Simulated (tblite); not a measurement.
# CH5FNSi (SMILES C[SiH]([NH])F): IPEA1-xTB

Aim: the vertical doublet–quartet gap of CH5FNSi at IPEA1-xTB, from 2 runs. 

The results are computed with tblite 0.8.0.

### 1 Starting point

The species is CH5FNSi (9 atoms), meant as a doublet with charge 0. SMILES: `C[SiH]([NH])F`. The coordinates come from a GFN2-xTB relaxation. This is one conformer, not always the lowest.

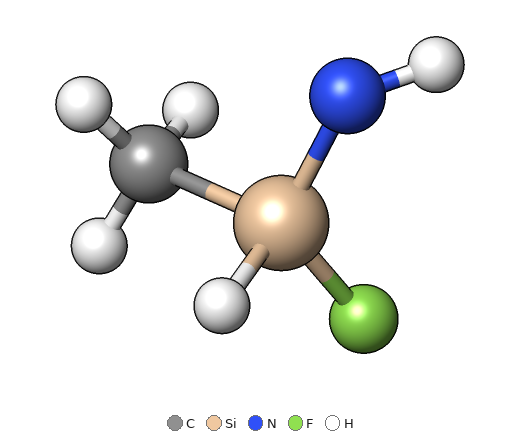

Viewed from a chosen angle; carbon grey, silicon light orange, nitrogen blue, fluorine green, hydrogen white.

### 2 Energy and forces at IPEA1-xTB

File job.py:

```python
import json
import numpy as np
from tblite.interface import Calculator
from tblite.interface import symbols_to_numbers

geometry = """
C     -0.383250     1.107920    -0.366990
Si    -0.133440    -0.723170     0.198980
N      1.302760    -0.794620     1.021090
F     -0.355590    -1.577390    -1.163510
H      0.391290     1.376940    -1.073420
H     -0.330060     1.756280     0.495590
H     -1.354620     1.191370    -0.838080
H     -1.273130    -1.079420     1.030480
H      2.136040    -1.257910     0.695860
"""
lines = [l.split() for l in geometry.strip().splitlines()]
symbols = [l[0] for l in lines]
numbers = np.array(symbols_to_numbers(symbols))
positions = np.array([l[1:4] for l in lines], float) / 0.5291772

calc = Calculator("IPEA1-xTB", numbers, positions, charge=0, uhf=1)
calc.set("verbosity", 0)
calc.set("accuracy", 0.1)
calc.add("spin-polarization", 1.0)
result = calc.singlepoint()

print(f"Energy: {result.get('energy'):.8f} Eh")
eps = np.atleast_2d(result.get("orbital-energies")) * 27.211386
occ = np.atleast_2d(result.get("orbital-occupations"))
filled = occ.sum(axis=0) if eps.shape[0] == 1 else occ[0]
homo = np.nonzero(filled > 0.5)[0].max()
print(f"HOMO {eps[0, homo]:.4f} eV")
if homo + 1 < eps.shape[1]:
    print(f"LUMO {eps[0, homo + 1]:.4f} eV, gap {eps[0, homo + 1] - eps[0, homo]:.4f} eV")
mu = result.get("dipole") * 2.541746
print(f"Dipole moment: {np.linalg.norm(mu):.4f} D, components " + " ".join(f"{c:.4f}" for c in mu))
q = result.get("charges")
g = result.get("gradient")
print("atom     charge      dE/dx        dE/dy        dE/dz   (Eh/bohr)")
for i, s in enumerate(symbols):
    print(f"{s:<2}{i + 1:<3} {q[i]:9.4f} {g[i, 0]:12.7f} {g[i, 1]:12.7f} {g[i, 2]:12.7f}")
print(f"gradient norm {np.linalg.norm(g):.6f} Eh/bohr")
out = {k: np.asarray(result.get(k)).tolist() for k in ("energy", "gradient", "charges", "dipole", "orbital-energies", "orbital-occupations")}
out.update(symbols=symbols, positions=(positions * 0.529177210903).tolist())
json.dump(out, open("results.json", "w"))
```

The run is started by

```
$ python job.py
```

Output:

```text
Energy: -16.37530484 Eh
HOMO -11.5985 eV
LUMO -5.5121 eV, gap 6.0863 eV
Dipole moment: 2.0930 D, components -0.3802 1.8828 -0.8314
atom     charge      dE/dx        dE/dy        dE/dz   (Eh/bohr)
C 1     -0.0680   -0.0066787    0.0137658   -0.0076698
Si2      0.2817    0.0176423    0.0081858   -0.0046952
N 3     -0.3166    0.0203609    0.0055474    0.0248097
F 4     -0.2014   -0.0036771   -0.0065844   -0.0115963
H 5      0.0498   -0.0048613   -0.0055482    0.0060530
H 6      0.0457   -0.0002374   -0.0102388   -0.0048849
H 7      0.0523    0.0072132   -0.0005206    0.0041353
H 8     -0.0206   -0.0150908   -0.0030558    0.0061374
H 9      0.1774   -0.0146712   -0.0015514   -0.0122893
gradient norm 0.053648 Eh/bohr
```

Wall time 0.17 s (1 thread of Intel Xeon at 2.70GHz, shared host).

### 3 The quartet, same level

File xtb_job.py:

```python
# IPEA1-xTB energy and gradient
import json
import numpy as np
from tblite.interface import Calculator

symbols = ["C", "Si", "N", "F", "H", "H", "H", "H", "H"]
numbers = np.array([6, 14, 7, 9, 1, 1, 1, 1, 1])
positions = np.array([  # bohr
    [-0.724238, 2.093665, -0.693511],
    [-0.252165, -1.366593, 0.376018],
    [2.461860, -1.501614, 1.929580],
    [-0.671968, -2.980835, -2.198715],
    [0.739431, 2.602039, -2.028470],
    [-0.623723, 3.318888, 0.936529],
    [-2.559861, 2.251363, -1.583742],
    [-2.405867, -2.039808, 1.947325],
    [4.036531, -2.377105, 1.314985],
])

xtb = Calculator("IPEA1-xTB", numbers, positions, charge=0, uhf=3)
xtb.set("accuracy", 0.1)
xtb.add("spin-polarization", 1.0)
result = xtb.singlepoint()

print(f"Energy: {result.get('energy') * 27.211386:.8f} eV")
eps = np.atleast_2d(result.get("orbital-energies")) * 27.211386
occ = np.atleast_2d(result.get("orbital-occupations"))
filled = occ.sum(axis=0) if eps.shape[0] == 1 else occ[0]
homo = np.nonzero(filled > 0.5)[0].max()
print(f"HOMO {eps[0, homo]:.4f} eV")
if homo + 1 < eps.shape[1]:
    print(f"LUMO {eps[0, homo + 1]:.4f} eV, gap {eps[0, homo + 1] - eps[0, homo]:.4f} eV")
mu = result.get("dipole") * 2.541746
print(f"Dipole moment: {np.linalg.norm(mu):.4f} D, components " + " ".join(f"{c:.4f}" for c in mu))
q = result.get("charges")
g = result.get("gradient")
print("atom     charge      dE/dx        dE/dy        dE/dz   (Eh/bohr)")
for i, s in enumerate(symbols):
    print(f"{s:<2}{i + 1:<3} {q[i]:9.4f} {g[i, 0]:12.7f} {g[i, 1]:12.7f} {g[i, 2]:12.7f}")
print(f"gradient norm {np.linalg.norm(g):.6f} Eh/bohr")
out = {k: np.asarray(result.get(k)).tolist() for k in ("energy", "gradient", "charges", "dipole", "orbital-energies", "orbital-occupations")}
out.update(symbols=symbols, positions=(positions * 0.529177210903).tolist())
json.dump(out, open("results.json", "w"))
```

The run is started by

```
$ python xtb_job.py
```

Output:

```text
------------------------------------------------------------
  cycle        total energy    energy error   density error
------------------------------------------------------------
      1     -15.43641438580  -1.5603838E+01   4.4569672E-01
      2     -15.15244538671   2.8396900E-01   4.1697104E-01
      3     -15.75453936899  -6.0209398E-01   2.2896566E-01
      4     -15.73461404223   1.9925327E-02   2.3888779E-01
      5     -16.07124714962  -3.3663311E-01   1.1887761E-01
      6     -16.11408216483  -4.2835015E-02   7.4985074E-02
      7     -16.14537922392  -3.1297059E-02   3.0991186E-02
      8     -16.14575556641  -3.7634249E-04   2.0574572E-02
      9     -16.14687229636  -1.1167299E-03   1.1823202E-02
     10     -16.14739372999  -5.2143363E-04   2.7517093E-03
     11     -16.14740218370  -8.4537151E-06   1.1599472E-03
     12     -16.14740199133   1.9237091E-07   6.0194282E-04
     13     -16.14740367244  -1.6811093E-06   1.7707707E-04
     14     -16.14740378250  -1.1006121E-07   9.4704092E-05
     15     -16.14740382222  -3.9715626E-08   2.1468521E-05
     16     -16.14740382574  -3.5163694E-09   7.6359072E-06
     17     -16.14740382591  -1.7116264E-10   3.8271904E-06
     18     -16.14740382601  -1.0566836E-10   9.3720925E-07
------------------------------------------------------------

 total:                                   0.021 sec
Energy: -439.39323841 eV
HOMO -5.9416 eV
LUMO -4.5974 eV, gap 1.3442 eV
Dipole moment: 1.9336 D, components -1.0678 1.6102 -0.0781
atom     charge      dE/dx        dE/dy        dE/dz   (Eh/bohr)
C 1     -0.0501   -0.0010785    0.0046650   -0.0059124
Si2      0.3611    0.0333551    0.0152060    0.0245858
N 3     -0.2126   -0.0108043    0.0051125   -0.0017075
F 4     -0.1948    0.0030814   -0.0096098   -0.0202210
H 5      0.0074   -0.0012113   -0.0025015    0.0011981
H 6      0.0179   -0.0013337   -0.0061941   -0.0042102
H 7      0.0469    0.0069297    0.0021855    0.0035336
H 8     -0.0500   -0.0145846   -0.0090991    0.0130919
H 9      0.0742   -0.0143538    0.0002354   -0.0103582
gradient norm 0.059793 Eh/bohr
```

Wall time 0.35 s (1 thread of Intel Xeon at 2.70GHz, shared host).

### 4 Outcome

Level: IPEA1-xTB.

| quantity | value |
| --- | --- |
| doublet: total energy | -16.37530 Eh |
| doublet: dipole moment | 2.09 D |
| doublet: HOMO energy (α spin) | -11.60 eV |
| doublet: LUMO energy (α spin) | -5.51 eV |
| doublet: largest force on an atom | 1.675 eV/Å |
| quartet: total energy | -16.14740 Eh |
| quartet: dipole moment | 1.93 D |
| quartet: HOMO energy (α spin) | -5.94 eV |
| quartet: LUMO energy (α spin) | -4.60 eV |
| quartet: largest force on an atom | 2.270 eV/Å |
| vertical energy of the quartet above the doublet | 6.202 eV |

In words: At this shape the quartet lies 6.20 eV (598 kJ/mol) above the doublet. The largest force (doublet) is 1.67 eV/Å: the shape isn't a stationary point for this species at this level. Mulliken charges (doublet) run from -0.32 on N3 to +0.28 on Si2.
